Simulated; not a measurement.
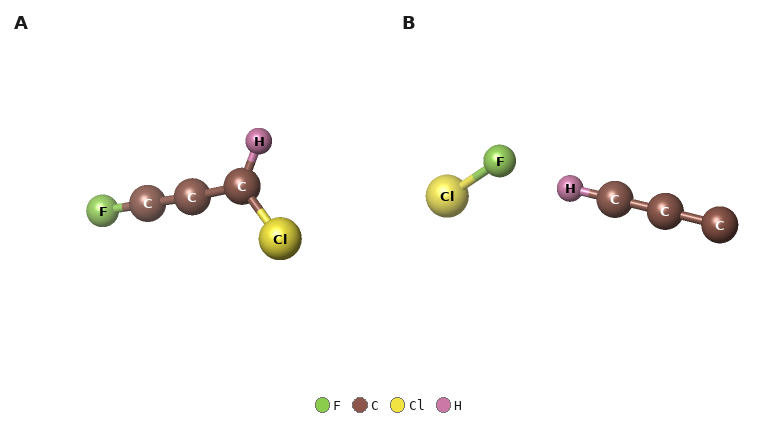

2 stationary structures of one formula. State: charge +1, singlet. Geometries: PBE0-D4/def2-TZVP. Electronic energies: RHF-CCSD(T) (frozen core)/def2-TZVPP, without zero-point energy. No frequency run is at hand to confirm each as a minimum.

### Rank them by energy, lowest first.

A is lowest (Cs); B lies 523.7 kJ/mol above it.

Give E(B) − E(A) in kJ/mol at these levels too: B3LYP-D4/def2-TZVPP; r2SCAN-D4/def2-TZVPP; PBE-D4/def2-TZVPP; PBE0-D4/def2-TZVPP; ωB97M-V/def2-TZVPP; PBE0-D4/def2-TZVP; RHF-CCSD(T) (frozen core)/def2-TZVPP.

```tsv
level	E(B) − E(A) (kJ/mol)
B3LYP-D4/def2-TZVPP	+552.9
r2SCAN-D4/def2-TZVPP	+596.9
PBE-D4/def2-TZVPP	+585.8
PBE0-D4/def2-TZVPP	+599.1
ωB97M-V/def2-TZVPP	+549.0
PBE0-D4/def2-TZVP	+599.9
RHF-CCSD(T) (frozen core)/def2-TZVPP	+523.7
```

Time and hardware: 14 timed runs behind this (inputs of 6 atoms) took 2 to 37 s of wall time each (median 5.4 s), on 2 threads of Intel Xeon 6975P-C. The hosts were shared, so the times are rough. The program was a development build.
